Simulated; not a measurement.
**C2H7ClOSi (SMILES C[Si](C)(O)Cl): density, localisation and related maps**

Input

```
crystal:
  periodic: [false, false, false]
  atoms:
    - symbol: C
      position_ang: [-0.111499, -2.414815, 1.773859]
    - symbol: C
      position_ang: [-1.818268, 0.200406, 1.588052]
    - symbol: Cl
      position_ang: [0.489957, -0.270802, -0.569741]
    - symbol: O
      position_ang: [-2.006224, -2.045498, -0.293678]
    - symbol: Si
      position_ang: [-0.952563, -1.178562, 0.662299]
    - symbol: H
      position_ang: [0.395671, -3.188262, 1.176558]
    - symbol: H
      position_ang: [0.639365, -1.925260, 2.413676]
    - symbol: H
      position_ang: [-0.850188, -2.912011, 2.423832]
    - symbol: H
      position_ang: [-2.283008, 0.919466, 0.894287]
    - symbol: H
      position_ang: [-1.106866, 0.758034, 2.218287]
    - symbol: H
      position_ang: [-2.608805, -0.209486, 2.238428]
    - symbol: H
      position_ang: [-2.457228, -1.575789, -1.005097]
basis:
  gaussian:
    orbitals: def2-SVPD
hamiltonian:
  xc: {name: PBE0}
output:
  forces: true
  orbitals: {seedname: orbitals}
```

Command:

```sh
dft run input.yaml --threads 2 --pin off --max-ram 5220MiB --events-out events.jsonl --progress --plain --runs-dir runs
```

Geometry: B3LYP/def2-SVP.

Level of theory: isolated molecule in a Gaussian basis; Kohn-Sham density functional theory, functional PBE0.

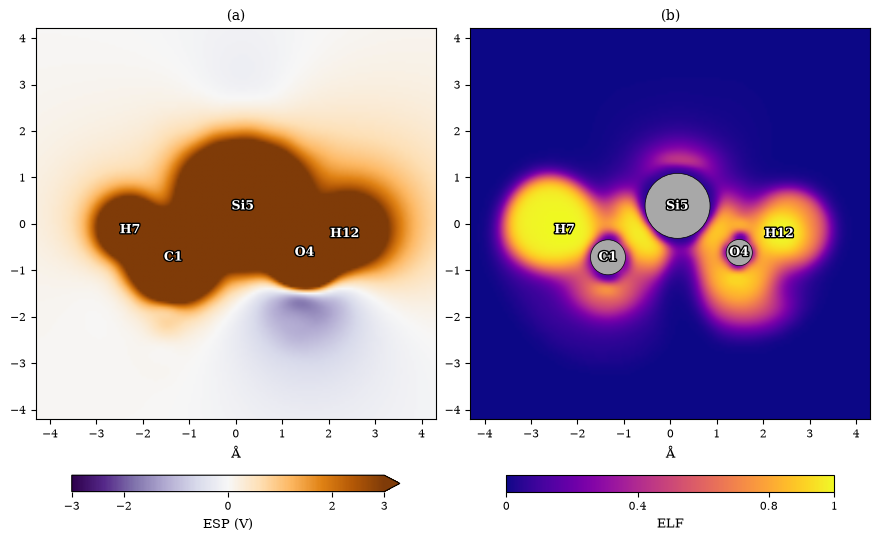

Figure 1. (a) molecular electrostatic potential; (b) ELF on the plane of atoms C1, Si5 and O4. Grey discs cover the atomic cores in the ELF map.

**What does the map show?**

The plane passes through C, O, Si and H nuclei.
Si–O (1.67 Å): the ELF peaks at about 0.90 between the atoms; a shared but strongly polarised pair.
C–Si (1.86 Å): the ELF peaks at about 0.95 between the atoms (a shared electron pair).
O–H (0.96 Å): the ELF climbs to about 1 towards the hydrogen, as it does in any bond to H (an ordinary covalent bond to hydrogen).
C–H (1.10 Å): the ELF climbs to about 1 towards the hydrogen: an ordinary covalent bond to hydrogen.
The ELF also peaks beside O4, away from the bonds: lone-pair regions.
In this plane, outside the dense part of the molecule, the potential is most negative (−1.7 V) near O4.

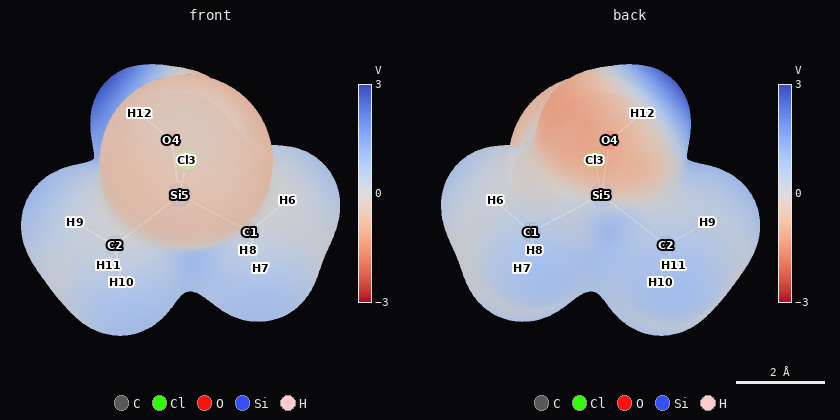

Figure 2. The electrostatic potential painted on the density surface at 0.002 e/bohr³, seen from the front and from behind; red is negative and blue positive.

**Describe the electrostatic potential map.**

The most negative region (about −1.2 V) lies over O4, the most positive (about +2.6 V) over H12. O4 is a likely acceptor of a hydrogen bond.

**What dipole moment does the calculation give?**

Its dipole moment is 1.90 D.

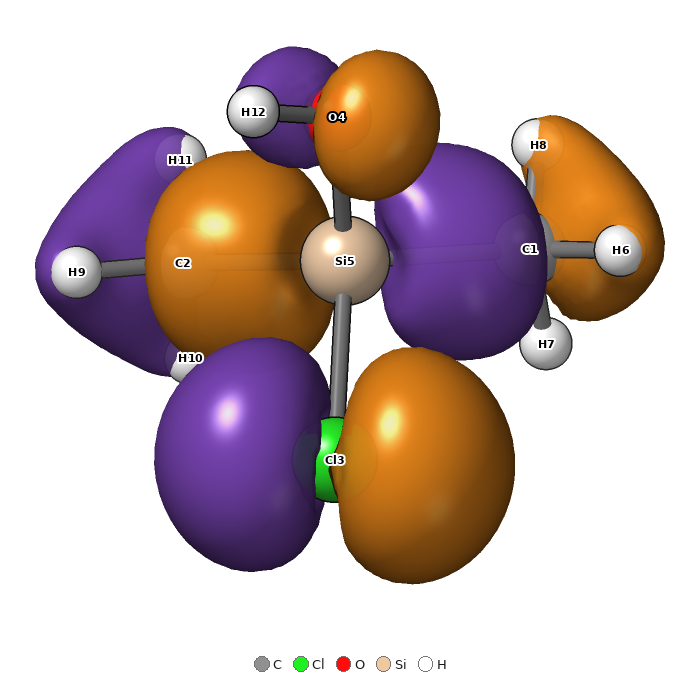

Figure 3. The HOMO at ±0.1 Å⁻³ᐟ² (orange and purple are the two phases), seen from one side.

**Describe this orbital and give its energy.**

By Hirshfeld shares it lies mainly on Cl3 (about 40 %), C2 (about 20 %), Si5 (about 15 %), C1 (about 15 %) and O4 (about 5 %). Its energy is −8.50 eV.

Time and hardware: the run behind this (12 atoms in its input) took 13 s of wall time on 2 threads of AMD EPYC (Zen 3). The host was shared, and the program was a development build.
